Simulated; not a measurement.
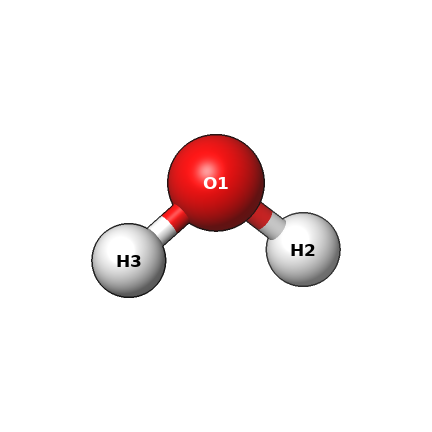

The atoms are numbered. The geometry was computed by an optimisation with PBE0-D4/def2-TZVP.

List the bonds and their lengths.

| bond | length (Å) |
| --- | --- |
| O1–H2 | 0.960 |
| O1–H3 | 0.960 |

Run time: the PBE0-D4/def2-TZVP relaxation behind this (3 atoms in its input) took 0.45 s of wall time on 8 threads of Arm Neoverse V1. The host was shared, so the time is rough. The program was a development build.
